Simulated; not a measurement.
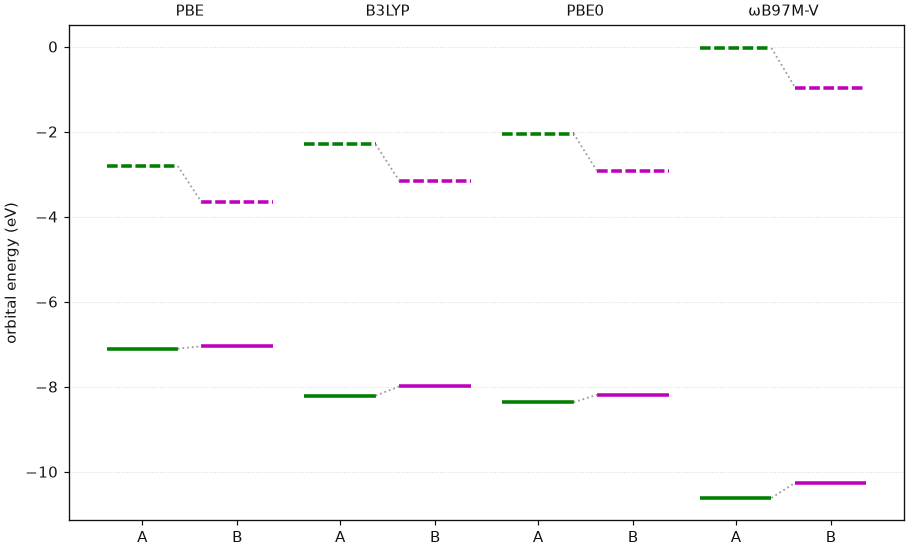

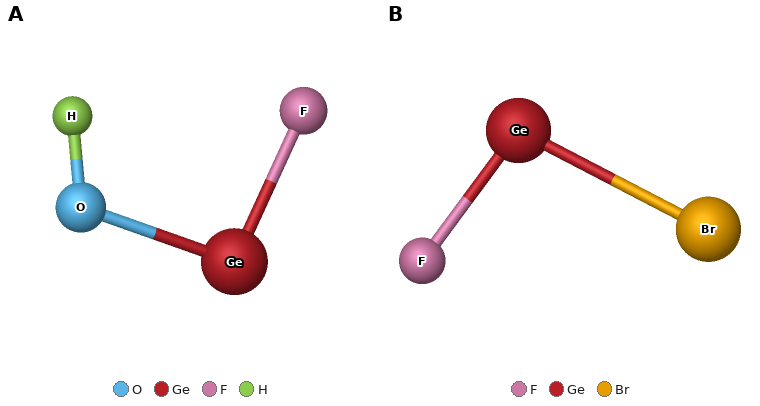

One change: A, GeHOF (SMILES [OH][Ge][F]), becomes B, GeBrF (SMILES [F][Ge][Br]). OH on Ge is replaced by Br. HOMO (solid) and LUMO (dashed) computed in def2-TZVPP at PBE0-D4/def2-TZVP geometries, both minima by their frequencies, gas phase.

What does the change do to HOMO and LUMO?

Answer. PBE: the HOMO rises by 0.06 eV, the LUMO falls by 0.85 eV, and the separation goes from 4.30 to 3.39 eV. B3LYP: the HOMO rises by 0.22 eV, the LUMO falls by 0.86 eV, and the separation goes from 5.91 to 4.83 eV. PBE0: the HOMO rises by 0.18 eV, the LUMO falls by 0.89 eV, and the separation goes from 6.32 to 5.25 eV. ωB97M-V: the HOMO rises by 0.36 eV, the LUMO falls by 0.94 eV, and the separation goes from 10.58 to 9.29 eV.

Do the functionals agree on the effect?

Answer. They agree on the direction for both levels; the HOMO shift lies between 0.06 and 0.36 eV and the LUMO shift between −0.94 and −0.85 eV, while the separations themselves differ by up to 6.3 eV between functionals.
